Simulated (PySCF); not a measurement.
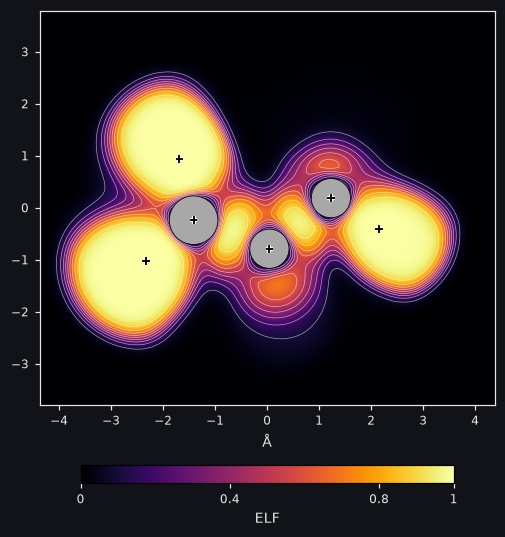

The ELF on a plane through atoms (crosses mark nuclei in the plane; grey discs cover the cores).

These are results of CAM-B3LYP/def2-SVPD, SCF density, gas phase (PySCF), not measurements.

Candidates:
A. C₃H₁₀AsCu (SMILES [H][Cu]<-[As](C)(C)C)
B. C₄H₁₁B (SMILES [H]B([H])CC(C)C)

**Which system is this?**

Candidate B: C₄H₁₁B on the plane of atoms H2, B1 and C4, which holds B, H and C. C–C (1.53 Å): the ELF peaks at about 0.95 between the atoms: localised, covalent bonding. C–B (1.56 Å): the ELF peaks at about 1 between the atoms (localised, covalent bonding).

Cost: of two timed runs behind this (TDDFT CAM-B3LYP/def2-SVPD; inputs of 15 to 16 atoms), the shorter took 2 min of wall time and the longer 2.6 min, on one thread of Arm Neoverse V1. The hosts were shared with other jobs.
